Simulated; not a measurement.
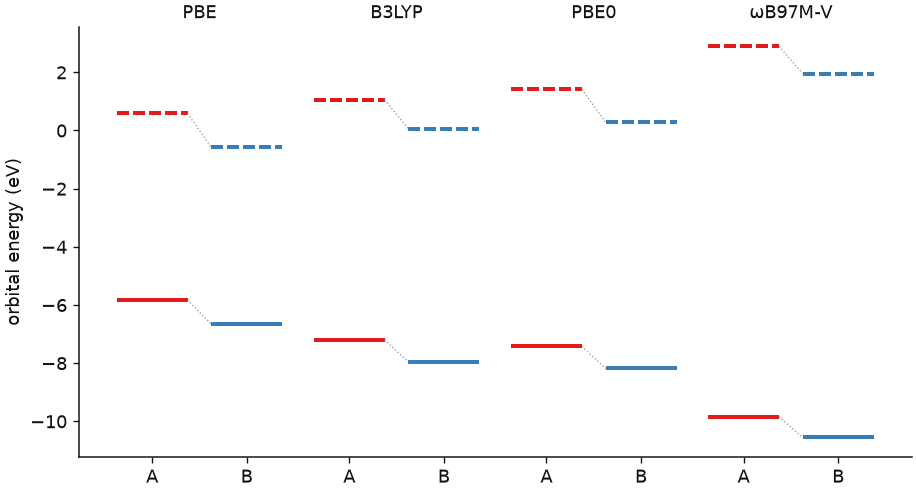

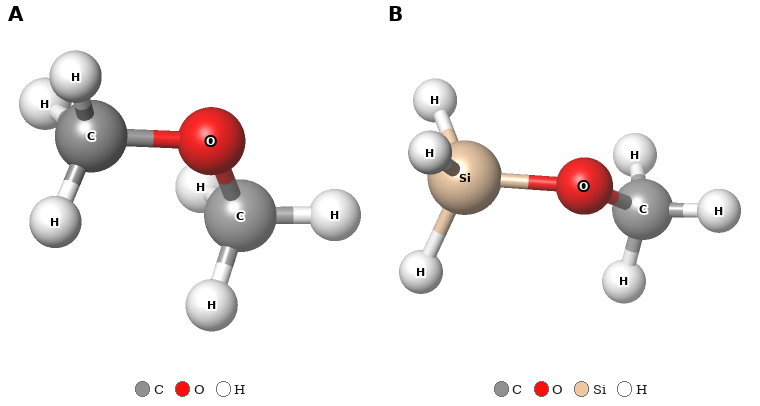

One change: A, C₂H₆O (SMILES COC), becomes B, CH₆OSi (SMILES CO[SiH3]). CH₃ on O is replaced by SiH₃. HOMO (solid) and LUMO (dashed) computed in def2-TZVPP at PBE0-D4/def2-TZVP geometries, both minima by their frequencies, gas phase. Empty levels above zero depend strongly on the basis.

### What does the change do to HOMO and LUMO?

PBE: the HOMO falls by 0.84 eV, the LUMO falls by 1.17 eV, and the separation goes from 6.41 to 6.08 eV. B3LYP: the HOMO falls by 0.77 eV, the LUMO falls by 0.99 eV, and the separation goes from 8.25 to 8.03 eV. PBE0: the HOMO falls by 0.76 eV, the LUMO falls by 1.12 eV, and the separation goes from 8.83 to 8.48 eV. ωB97M-V: the HOMO falls by 0.71 eV, the LUMO falls by 0.94 eV, and the separation goes from 12.74 to 12.51 eV.

### Do the functionals agree on the effect?

They agree on the direction for both levels; the HOMO shift lies between −0.84 and −0.71 eV and the LUMO shift between −1.17 and −0.94 eV, while the separations themselves differ by up to 6.4 eV between functionals.
